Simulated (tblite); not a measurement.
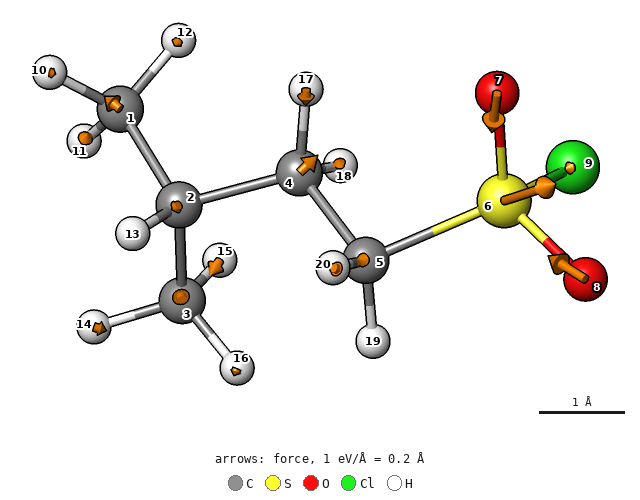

Starting geometry of C$_{5}$H$_{11}$ClO$_{2}$S with the computed forces as orange arrows. A ball-and-stick model, seen at a tilt.

These are results of GFN2-xTB geometry optimisation, gas phase (tblite), not measurements. 

Q: Is this structure relaxed? If not, where do the atoms go?

A: It isn't relaxed: the largest force vector, on S6, is 5.48 eV/Å. The final displacements have little in common with the starting forces (cosine between the two patterns 0.17). The atom that moves furthest after the best rigid fit is H11 (1.04 Å). By element the largest moves are H 1.04 Å, Cl 0.31 Å, O 0.27 Å, S 0.24 Å, C 0.15 Å. Among the contacts that change: S6–O7 1.500 → 1.426 Å, C3–H15 1.128 → 1.088 Å, C2–C4 1.500 → 1.537 Å, S6–Cl9 2.070 → 2.038 Å. Among the angles between lasting bonds that change: O7–S6–O8 109.0° → 118.8°, C5–S6–Cl9 110.3° → 101.2°, C2–C3–H15 103.7° → 110.4°. Among other motions, groups turn about C1–C2 by about 50°. Over 133 geometry steps the energy falls by 21.8 kcal/mol.

Time and hardware: the GFN2-xTB geometry optimisation behind this (20 atoms in its input) needed 1.9 s on one thread of Arm Neoverse N1, with a peak memory of 0.18 GiB. The host was shared, so the time is rough.
